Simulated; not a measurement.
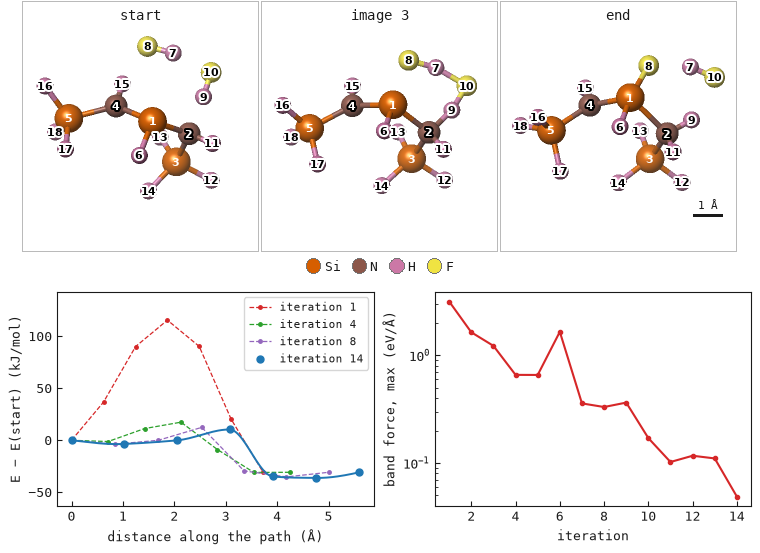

NEB run on Si$_{3}$N$_{2}$H$_{11}$F$_{2}$ (multiplicity 2). Images are numbered from 0 (start) to 6 (end). The plot follows the band through its iterations. Style: ball-and-stick. Shown at a tilt.

The calculation used UKS PBE0-D4/def2-SVP. Set-up: 5 movable images; climbing image.

How did the profile develop, and is the result final?

The run is converged, with reservations. The band converged in 14 iterations. The largest component of the band force went from 3.2 to 0.049 eV/Å. The climbing image converged on the top of the path. The largest force component is 0.46 eV/Å at the start and 0.65 eV/Å at the end; unless such forces sit on atoms held in place, that end is no minimum, and the barrier measured from it can be far off. The first iteration put the highest image at 115.5 kJ/mol. Relative to the start the highest point is image 3 at +10.4 kJ/mol and the end lies at −30.8 kJ/mol, but the profile dips to −3.6 kJ/mol at image 1 on the way, so an end point isn't at the bottom of its valley along this path.

The run took about 220 s of wall time on a shared GPU.

Hardware used: one NVIDIA H100 GPU, with 4 threads of AMD EPYC 7R13. The host and GPU were shared, and the program was a development build.
